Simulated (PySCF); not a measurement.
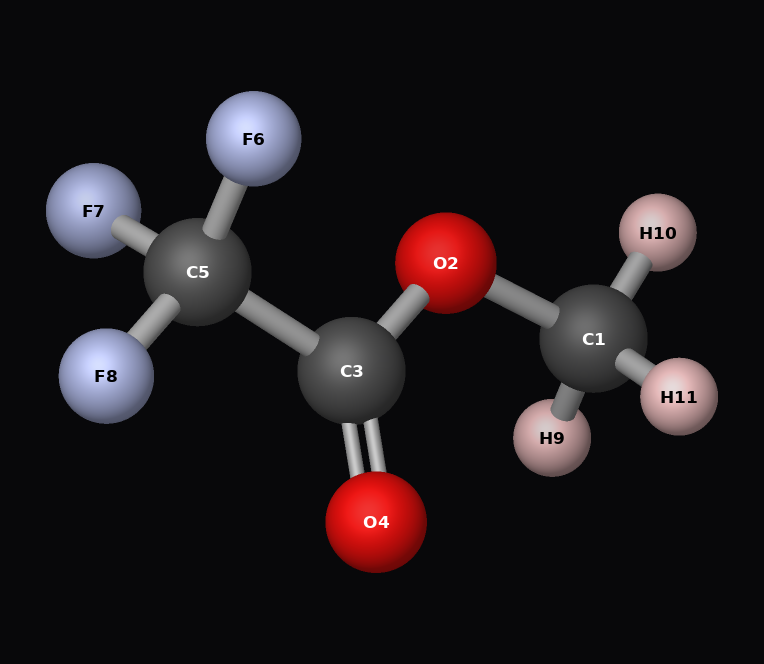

Computed geometry: PBE0-D3(BJ)/def2-TZVP optimisation. No frequency run is at hand to confirm it as a minimum. Electric field gradients from the ground-state density, PBE0/pcSseg-2 (PySCF 2.14.0), non-relativistic apart from any core potentials.

Give the largest field-gradient component, the quadrupole coupling constant and the asymmetry for 17O at O2 (Q = −25.6 mb), 17O at O4 (Q = −25.6 mb), 2H at H9 (Q = 2.86 mb), 2H at H10 (Q = 2.86 mb).

```json
{"atom": "O2", "V_zz (a.u.)": "1.640", "e²qQ/h (MHz)": "−9.87", "η": "0.34"}
{"atom": "O4", "V_zz (a.u.)": "−1.636", "e²qQ/h (MHz)": "9.84", "η": "0.32"}
{"atom": "H9", "V_zz (a.u.)": "0.277", "e²qQ/h (MHz)": "0.186", "η": "0.10"}
{"atom": "H10", "V_zz (a.u.)": "0.284", "e²qQ/h (MHz)": "0.191", "η": "0.09"}
```

Run time: the PBE0/pcSseg-2 NMR shielding run behind this (11 atoms in its input) needed 1.9 min on 2 threads of Intel Xeon at 2.5 GHz, with a peak memory of 2.1 GiB. The host was shared with other jobs.
